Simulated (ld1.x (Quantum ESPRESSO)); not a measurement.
# Pseudopotential generation for Tb: ultrasoft, PBEsol

Aim: build the potential from the settings below, then test how well it stands in for the atom: other configurations, scattering, ghost states and the plane-wave cutoff that it needs.

Program: ld1.x (Quantum ESPRESSO) 7.5. Reference atom: PBEsol, scalar-relativistic, spherical and spin-unpolarised. All values are calculated.

## 1. The atom and the settings

Typed settings, in words:

* element: terbium (Tb, Z = 65)
* type: ultrasoft
* frozen core: [Kr] 4d10
* valence charge: 19
* reference configuration: 4f9 5s2 5p6 5d0 6s1.75 6p0.25
* partial waves: 5s (bound): rcut 1.75, rcutus 2.35 bohr; 6s (bound): rcut 1.75, rcutus 2.35 bohr; 5p (bound): rcut 2.25, rcutus 2.40 bohr; 6p (bound): rcut 2.25, rcutus 2.40 bohr; 5d (bound, empty): rcut 2.90, rcutus 3.90 bohr; 5d channel at 1.4 Ry: rcut 2.90, rcutus 3.90 bohr; 4f (bound): rcut 1.10, rcutus 1.45 bohr; 4f channel at -0.07 Ry: rcut 1.10, rcutus 1.45 bohr
* local potential: all-electron potential smoothed inside 2.95 bohr (lloc = -2)
* core correction: a·sin(br)/r model core, default radius (core density twice the valence density)
* augmentation charge: PSQ, inside the norm-conserving radii

The nodes and maxima of the atom's own shells, from an earlier all-electron run, set the scale for the radii.

All-electron outer shells of the reference configuration (PBEsol, scalar-relativistic, ld1.x):

```
shell  level (eV)  outermost node (bohr)  outermost maximum (bohr)
   4p     -280.42                   0.28                      0.53
   4d     -147.16                   0.26                      0.55
   5s      -47.90                   0.64                      1.18
   5p      -25.23                   0.69                      1.35
   6s       -3.93                   1.60                      3.49
   4f       -3.43                      –                      0.56
   5d       -1.59                   0.78                      2.12
   6p       -1.33                   1.95                      4.77
```

## 2. Generating the potential

Contents of Tb.in:

```
 &input
   title='Tb', zed=65., rel=1, dft='PBESOL', iswitch=3,
   config='[Xe] 4f9 5d0 6s1.75 6p0.25',
   nld=4, rlderiv=4.25, eminld=-6.0, emaxld=5.0, deld=0.02
 /
 &inputp
   pseudotype=3, tm=.true., lloc=-2, rcloc=2.95,
   nlcc=.true.,
   which_augfun='PSQ', rmatch_augfun_nc=.true.,
   file_pseudopw='Tb.UPF', file_wfcaegen='ae.wfc', file_wfcncgen='nc.wfc', file_beta='beta', file_chi='chi', file_wfcusgen='us.wfc'
 /
8
5S  1  0   2.00   0.00  1.75  2.35  0.0
6S  2  0   1.75   0.00  1.75  2.35  0.0
5P  2  1   6.00   0.00  2.25  2.40  0.0
6P  3  1   0.25   0.00  2.25  2.40  0.0
5D  3  2   0.00   0.00  2.90  3.90  0.0
5D  3  2   0.00   1.40  2.90  3.90  0.0
4F  4  3   9.00   0.00  1.10  1.45  0.0
4F  4  3   0.00  -0.07  1.10  1.45  0.0
 &test
   configts(1)='4f9 5s2 5p6 5d0 6s1.75 6p0.25'
 /
```

On the command line:

```bash
ld1.x < Tb.in > Tb.out
```

The output, Tb.out (without the banner and most projector matrices):

```text
     Program LD1 v.7.5
     --------------------------- All-electron run ----------------------------

     Tb
     scalar relativistic calculation

     atomic number is 65.00
     dft =PBESOL   lsd =0 sic =0 latt =0  beta=0.20 tr2=1.0E-14
     Exchange-correlation= PBESOL
                           (   1   4  10   8   0   0   0)
     mesh =1263 r(mesh) =  99.54529 a.u. xmin = -7.00 dx = 0.01250
     1 Ry =  13.60569312 eV, c = 137.03599908

     n l     nl                  e(Ry)          e(Ha)          e(eV)
     1 0     1S 1( 2.00)     -3810.2618     -1905.1309    -51841.2522
     2 0     2S 1( 2.00)      -631.6629      -315.8315     -8594.2120
     2 1     2P 1( 6.00)      -561.3344      -280.6672     -7637.3430
     3 0     3S 1( 2.00)      -140.1026       -70.0513     -1906.1935
     3 1     3P 1( 6.00)      -118.4182       -59.2091     -1611.1612
     4 0     4S 1( 2.00)       -27.7494       -13.8747      -377.5495
     4 1     4P 1( 6.00)       -20.6102       -10.3051      -280.4166
     3 2     3D 1(10.00)       -90.1606       -45.0803     -1226.6978
     5 0     5S 1( 2.00)        -3.5204        -1.7602       -47.8977
     5 1     5P 1( 6.00)        -1.8541        -0.9271       -25.2270
     4 2     4D 1(10.00)       -10.8161        -5.4081      -147.1610
     4 3     4F 1( 9.00)        -0.2524        -0.1262        -3.4347
     5 2     5D 1( 0.00)        -0.1165        -0.0583        -1.5853
     6 0     6S 1( 1.75)        -0.2890        -0.1445        -3.9315
     6 1     6P 1( 0.25)        -0.0977        -0.0489        -1.3297

     final scf error:  5.5E-15 reached in  33 iterations

     Etot =  -23409.982397 Ry,  -11704.991198 Ha, -318509.036505 eV

     Ekin =   25196.509903 Ry,   12598.254952 Ha,  342815.981515 eV
     Encl =  -57219.532958 Ry,  -28609.766479 Ha, -778511.406073 eV
     Eh   =    9116.875886 Ry,    4558.437943 Ha,  124041.415552 eV
     Exc  =    -503.835228 Ry,    -251.917614 Ha,   -6855.027499 eV

     normalization and overlap integrals

     s(1S/1S) =  1.000000  <r> =   0.0215  <r2> =    0.0006  r(max) =   0.0136
     s(2S/2S) =  1.000000  <r> =   0.0915  <r2> =    0.0099  r(max) =   0.0772
     s(2P/2P) =  1.000000  <r> =   0.0809  <r2> =    0.0080  r(max) =   0.0632
     s(3S/3S) =  1.000000  <r> =   0.2395  <r2> =    0.0655  r(max) =   0.2205
     s(3P/3P) =  1.000000  <r> =   0.2382  <r2> =    0.0657  r(max) =   0.2150
     s(4S/4S) =  1.000000  <r> =   0.5416  <r2> =    0.3311  r(max) =   0.5031
     s(4P/4P) =  1.000000  <r> =   0.5738  <r2> =    0.3746  r(max) =   0.5289
     s(3D/3D) =  1.000000  <r> =   0.2166  <r2> =    0.0551  r(max) =   0.1761
     s(5S/5S) =  1.000000  <r> =   1.3262  <r2> =    1.9818  r(max) =   1.1772
     s(5P/5P) =  1.000000  <r> =   1.5724  <r2> =    2.8195  r(max) =   1.3507
     s(4D/4D) =  1.000000  <r> =   0.6240  <r2> =    0.4521  r(max) =   0.5491
     s(4F/4F) =  1.000000  <r> =   0.9087  <r2> =    1.1577  r(max) =   0.5561
     s(5D/5D) =  1.000000  <r> =   3.3497  <r2> =   14.3449  r(max) =   2.1183
     s(6S/6S) =  1.000000  <r> =   4.1238  <r2> =   19.3550  r(max) =   3.4925
     s(6P/6P) =  1.000000  <r> =   5.8544  <r2> =   39.6055  r(max) =   4.7737

     ------------------------ End of All-electron run ------------------------

     --------------------- Generating US pseudopotential ---------------------

      Generating local potential from pseudized AE potential:
      Matching radius rcloc =   2.9500
      Enforcing V''(0)=0 (lloc=-2)

      Local pseudo, rcloc= 2.932 Estimated cut-off energy=     4.02 Ry

      Computing core charge for nlcc:

       r > 0.79 : true rho core
       r < 0.79 : rho core = a sin(br)/r    a=  46.21  b=   3.33

      Integrated core pseudo-charge :  14.77
      Wfc-us  5S rcutus= 2.341  Estimated cut-off energy=    10.29 Ry
      Wfc-us  6S rcutus= 2.341  Estimated cut-off energy=    20.93 Ry
      Wfc-us  5P rcutus= 2.400  Estimated cut-off energy=    14.70 Ry
      Wfc-us  6P rcutus= 2.400  Estimated cut-off energy=    26.83 Ry
      Wfc-us  5D rcutus= 3.860  Estimated cut-off energy=     7.70 Ry
      Wfc-us  5D rcutus= 3.860  Estimated cut-off energy=     7.63 Ry
      Wfc-us  4F rcutus= 1.456  Estimated cut-off energy=    75.02 Ry
      Wfc-us  4F rcutus= 1.456  Estimated cut-off energy=    77.42 Ry

     Q pseudized with Bessel functions
     Expected ecutrho=     460.1345 due to l1=  3   l2=  3

     ------------------- End of pseudopotential generation -------------------

     [... the all-electron block is printed once more ...]


     Computing logarithmic derivative in   4.23923
     Computing logarithmic derivative in   4.23923
     Computing the partial wave expansion
     R is outside the sphere for l=    0 j= 0.00
     R is outside the sphere for l=    0 j= 0.00
     R is outside the sphere for l=    1 j= 0.00
     R is outside the sphere for l=    1 j= 0.00
     R is outside the sphere for l=    2 j= 0.00
     R is outside the sphere for l=    2 j= 0.00
     R is outside the sphere for l=    3 j= 0.00
     R is outside the sphere for l=    3 j= 0.00

     ---------------------- Testing the pseudopotential ----------------------

     Tb
     scalar relativistic calculation

     atomic number is 65.00   valence charge is 19.00
     dft =PBESOL   lsd =0 sic =0 latt =0  beta=0.20 tr2=1.0E-14
     mesh =1263 r(mesh) =  99.54529 xmin = -7.00 dx = 0.01250

     n l     nl             e AE (Ry)        e PS (Ry)    De AE-PS (Ry)
     4 3     4F   1( 9.00)       -0.25244       -0.25241       -0.00003
     1 0     5S   1( 2.00)       -3.52042       -3.52039       -0.00003
     2 1     5P   1( 6.00)       -1.85415       -1.85413       -0.00002
     3 2     5D   1( 0.00)       -0.11651       -0.11651       -0.00001
     2 0     6S   1( 1.75)       -0.28896       -0.28895       -0.00000
     3 1     6P   1( 0.25)       -0.09773       -0.09773       -0.00000

     eps = 2.5E-15  iter = 12

     Etot =  -23409.982397 Ry,  -11704.991198 Ha, -318509.036505 eV
     Etotps =  -299.915272 Ry,    -149.957636 Ha,   -4080.555154 eV

     Ekin =      62.375215 Ry,      31.187607 Ha,     848.658032 eV
     Encl =    -484.348255 Ry,    -242.174127 Ha,   -6589.893716 eV
     Ehrt =     244.738381 Ry,     122.369191 Ha,    3329.835314 eV
     Ecxc =     -77.200721 Ry,     -38.600360 Ha,   -1050.369318 eV
     (Ecc =     -38.970318 Ry,     -19.485159 Ha,    -530.218188 eV)
     Epseu=     -45.479893 Ry,     -22.739946 Ha,    -618.785467 eV

     ---------------------- End of pseudopotential test ----------------------
```

Wall time 2.4 s (1 thread of Neoverse-V1, shared host). This counts the later configuration tests of the new file too.

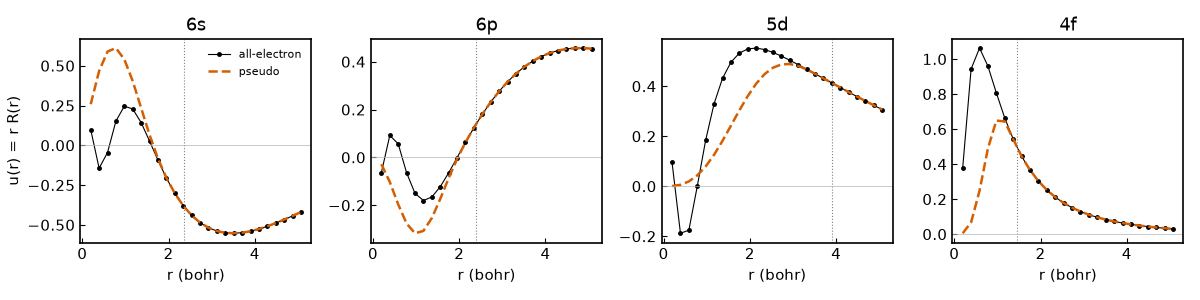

All-electron and pseudo partial waves (6s, 6p, 5d, 4f), with the matching radii dotted. The curves join 26 sampled radii, too few to resolve the innermost nodes.

## 3. Testing the new file in other configurations

Contents of Tb.test.in:

```
 &input
   title='Tb', zed=65., rel=1, dft='PBESOL', iswitch=2,
   config='[Xe] 4f9 5d0 6s1.75 6p0.25'
 /
 &test
   file_pseudo='Tb.UPF', nconf=8,
   configts(1)='4f9 5s2 5p6 5d0 6s1.75 6p0.25',
   configts(2)='4f9 5s2 5p6 5d0 6s2 6p0',
   configts(3)='4f9 5s2 5p6 5d0 6s1 6p0',
   configts(4)='4f9 5s2 5p6 5d0 6s0 6p0',
   configts(5)='4f8 5s2 5p6 5d0 6s0 6p0',
   configts(6)='4f9 5s1 5p6 5d0 6s2 6p0',
   configts(7)='4f10 5s2 5p6 5d0 6s0 6p0',
   configts(8)='4f7 5s2 5p6 5d0 6s0 6p0'
 /
```

On the command line:

```bash
ld1.x < Tb.test.in > Tb.test.out
```

Tb.test.out, the pseudopotential blocks:

```text
     ---------------------- Testing the pseudopotential ----------------------

     Tb
     scalar relativistic calculation

     atomic number is 65.00   valence charge is 19.00
     dft =PBESOL   lsd =0 sic =0 latt =0  beta=0.20 tr2=1.0E-14
     mesh =1263 r(mesh) =  99.54529 xmin = -7.00 dx = 0.01250

     n l     nl             e AE (Ry)        e PS (Ry)    De AE-PS (Ry)
     4 3     4F   1( 9.00)       -0.25244       -0.25241       -0.00003
     1 0     5S   1( 2.00)       -3.52042       -3.52039       -0.00003
     2 1     5P   1( 6.00)       -1.85415       -1.85413       -0.00002
     3 2     5D   1( 0.00)       -0.11651       -0.11651       -0.00001
     2 0     6S   1( 1.75)       -0.28896       -0.28895       -0.00000
     3 1     6P   1( 0.25)       -0.09773       -0.09773       -0.00000

     eps = 1.5E-15  iter = 12

     Etot =  -23409.982397 Ry,  -11704.991198 Ha, -318509.036505 eV
     Etotps =  -299.915272 Ry,    -149.957636 Ha,   -4080.555152 eV

     Ekin =      62.375215 Ry,      31.187607 Ha,     848.658032 eV
     Encl =    -484.348254 Ry,    -242.174127 Ha,   -6589.893712 eV
     Ehrt =     244.738381 Ry,     122.369191 Ha,    3329.835310 eV
     Ecxc =     -77.200721 Ry,     -38.600360 Ha,   -1050.369318 eV
     (Ecc =     -38.970318 Ry,     -19.485159 Ha,    -530.218188 eV)
     Epseu=     -45.479893 Ry,     -22.739946 Ha,    -618.785464 eV

     ---------------------- End of pseudopotential test ----------------------

     ---------------------- Testing the pseudopotential ----------------------

     Tb
     [...]
     n l     nl             e AE (Ry)        e PS (Ry)    De AE-PS (Ry)
     4 3     4F   1( 9.00)       -0.22576       -0.22467       -0.00109
     1 0     5S   1( 2.00)       -3.49275       -3.49300        0.00025
     2 1     5P   1( 6.00)       -1.82673       -1.82699        0.00026
     3 2     5D   1( 0.00)       -0.09690       -0.09705        0.00015
     2 0     6S   1( 2.00)       -0.27360       -0.27363        0.00004
     3 1     6P   1( 0.00)       -0.08480       -0.08484        0.00004

     eps = 7.9E-15  iter = 12

     Etot =  -23410.029872 Ry,  -11705.014936 Ha, -318509.682433 eV
     Etotps =  -299.962764 Ry,    -149.981382 Ha,   -4081.201322 eV
     dEtot_ae =      -0.047475 Ry
     dEtot_ps =      -0.047493 Ry,   Delta E=       0.000018 Ry

     [...]
     ---------------------- End of pseudopotential test ----------------------

     ---------------------- Testing the pseudopotential ----------------------

     Tb
     [...]
     n l     nl             e AE (Ry)        e PS (Ry)    De AE-PS (Ry)
     4 3     4F   1( 9.00)       -0.69342       -0.69206       -0.00136
     1 0     5S   1( 2.00)       -3.96553       -3.96516       -0.00038
     2 1     5P   1( 6.00)       -2.29830       -2.29756       -0.00074
     3 2     5D   1( 0.00)       -0.51242       -0.51224       -0.00017
     2 0     6S   1( 1.00)       -0.64166       -0.64159       -0.00007
     3 1     6P   1( 0.00)       -0.39401       -0.39426        0.00025

     eps = 3.0E-15  iter = 10

     Etot =  -23409.575763 Ry,  -11704.787881 Ha, -318503.503969 eV
     Etotps =  -299.508470 Ry,    -149.754235 Ha,   -4075.020333 eV
     dEtot_ae =       0.406634 Ry
     dEtot_ps =       0.406802 Ry,   Delta E=      -0.000168 Ry

     [...]
     ---------------------- End of pseudopotential test ----------------------

     ---------------------- Testing the pseudopotential ----------------------

     Tb
     [...]
     n l     nl             e AE (Ry)        e PS (Ry)    De AE-PS (Ry)
     4 3     4F   1( 9.00)       -1.23856       -1.23874        0.00019
     1 0     5S   1( 2.00)       -4.51730       -4.51606       -0.00125
     2 1     5P   1( 6.00)       -2.84570       -2.84358       -0.00212
     3 2     5D   1( 0.00)       -0.99389       -0.99286       -0.00103
     2 0     6S   1( 0.00)       -1.04021       -1.03978       -0.00044
     3 1     6P   1( 0.00)       -0.72765       -0.72815        0.00050

     eps = 3.5E-17  iter = 12

     Etot =  -23408.736860 Ry,  -11704.368430 Ha, -318492.090118 eV
     Etotps =  -298.669465 Ry,    -149.334733 Ha,   -4063.605091 eV
     dEtot_ae =       1.245536 Ry
     dEtot_ps =       1.245806 Ry,   Delta E=      -0.000270 Ry

     [...]
     ---------------------- End of pseudopotential test ----------------------
```

4 tests gave no usable energy difference (4f8 5s2 5p6 5d0 6s0 6p0; 4f9 5s1 5p6 5d0 6s2 6p0; 4f10 5s2 5p6 5d0 6s0 6p0; 4f7 5s2 5p6 5d0 6s0 6p0); the test run stopped with "negative rho".

The tests as a table, with energies relative to 4f9 5s2 5p6 5d0 6s1.75 6p0.25.

```csv
valence configuration,charge,ΔE all-electron (eV),error AE − PS (meV)
4f9 5s2 5p6 5d0 6s2 6p0,0,-0.646,+0.2
4f9 5s2 5p6 5d0 6s1 6p0,+1,5.533,-2.3
4f9 5s2 5p6 5d0 6s0 6p0,+2,16.946,-3.7
```

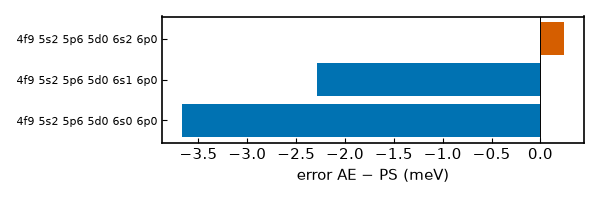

Error of the potential in each test configuration.

## 4. Logarithmic derivatives

Taken from the files of the generation run. The phase is arctan(r·u′/u) with u = r·R, unwrapped, with energies in Ry. A pole is an energy at which the radial function vanishes at the test radius. The pseudo phase is shifted by a multiple of π to meet the all-electron one at the reference energy. Levels narrower than the energy grid can be missing from the poles. The last column is the largest difference on the grid between −1 and +1 Ry.

| channel | radius (bohr) | reference (Ry) | poles AE | poles PS | window around the reference with phases within 0.05 rad (Ry) | largest difference near zero (rad) |
| --- | --- | --- | --- | --- | --- | --- |
| s | 4.24 | -0.29 | -3.52, 0.32, 3.54 | -3.52, 0.32, 3.53 | the whole range | 0.000 |
| p | 4.24 | -0.10 | -1.84, 0.98, 4.43 | -1.84, 0.98, 4.43 | the whole range | 0.000 |
| d | 4.24 | -0.12 | 0.09, 2.28 | 0.09, 2.17, 4.32 | below 2.4 | 0.007 |
| f | 4.24 | -0.25 | -0.25, 1.68, 4.35 | -0.25, 1.69, 4.65 | below 2.5 | 0.003 |

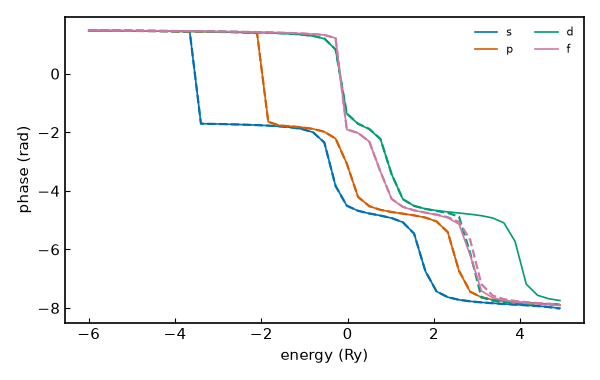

Phases by channel: all-electron solid, pseudo dashed.

## 5. Plane-wave convergence, by spherical Bessel functions

A separate test, outside the generator: the pseudo-atom's Hamiltonian at the reference potential is diagonalised in spherical Bessel functions j_l(qr) that vanish at 20 bohr, with q² up to the cutoff.

All-electron valence levels (Ry): 5s -3.5204, 6s -0.2890, 5p -1.8541, 6p -0.0977, 5d -0.1165, 4f -0.2524. The lowest levels of each channel (Ry) by cutoff; the last column sums, over occupied levels, occupation times the distance from the level at 400 Ry. A positive value at high cutoff is not a bound level.

```tsv
cutoff (Ry)	s #1	s #2	p #1	p #2	d #1	f #1	Σ f·Δε (mRy)
8	-3.5146	-0.2614	-1.8214	-0.0836	-0.1164	0.0849	3296.2
12	-3.5200	-0.2805	-1.8514	-0.0894	-0.1165	0.0849	3070.3
21	-3.5204	-0.2888	-1.8539	-0.0974	-0.1165	0.0848	3037.7
30	-3.5204	-0.2889	-1.8541	-0.0976	-0.1165	0.0847	3035.3
45	-3.5204	-0.2889	-1.8541	-0.0977	-0.1165	-0.1911	552.6
55	-3.5204	-0.2890	-1.8541	-0.0977	-0.1165	-0.2421	93.8
80	-3.5204	-0.2890	-1.8542	-0.0977	-0.1165	-0.2514	9.7
100	-3.5204	-0.2890	-1.8542	-0.0977	-0.1165	-0.2523	1.8
140	-3.5204	-0.2890	-1.8542	-0.0977	-0.1165	-0.2524	0.6
180	-3.5204	-0.2890	-1.8542	-0.0977	-0.1165	-0.2525	0.3
400	-3.5204	-0.2890	-1.8542	-0.0977	-0.1165	-0.2525	0.0
```

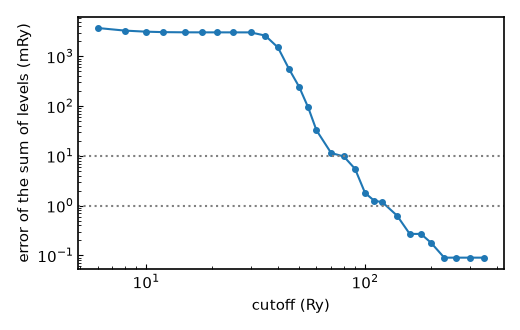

Occupation-weighted error of the valence levels against the cutoff; the dotted lines mark 10 and 1 mRy.

The sum stays within 10 mRy from 80 Ry and within 1 mRy from 140 Ry. The sum leaves out empty levels, which can need more. Ghost test: no level below the all-electron spectrum of its channel (s, p, d, f tested).

## 6. Results

| quantity | value |
| --- | --- |
| cutoffs for 10 and 1 mRy, occupied levels | 80 Ry and 140 Ry |
| bound ghosts | none found |
| largest test error (AE − PS) | -3.7 meV, for 4f9 5s2 5p6 5d0 6s0 6p0 (4 tests unsolved) |
| largest phase difference near zero energy, channels read | 0.007 rad |
| lowest eigenvalue of the overlap (Bessel basis) | 0.097 (s) |
| density cutoff estimated by the generator | 460 Ry |

What this shows: By total energies transferability is very good where solved: the largest error is 3.7 meV on 16.9 eV, for 4f9 5s2 5p6 5d0 6s0 6p0. The test run broke off, so later configurations gave nothing; the verdict rests on few tests. By its cutoff, 80 Ry for the looser tolerance, it is hard. The slowest occupied level is 4f: taken alone it needs 90 Ry to come within 1 mRy, against 21 Ry for 6p. It is free of bound ghosts as far as tested. Near zero energy the phases of the channels with partial waves agree within 0.007 rad. All of this concerns the isolated atom, not yet a solid.
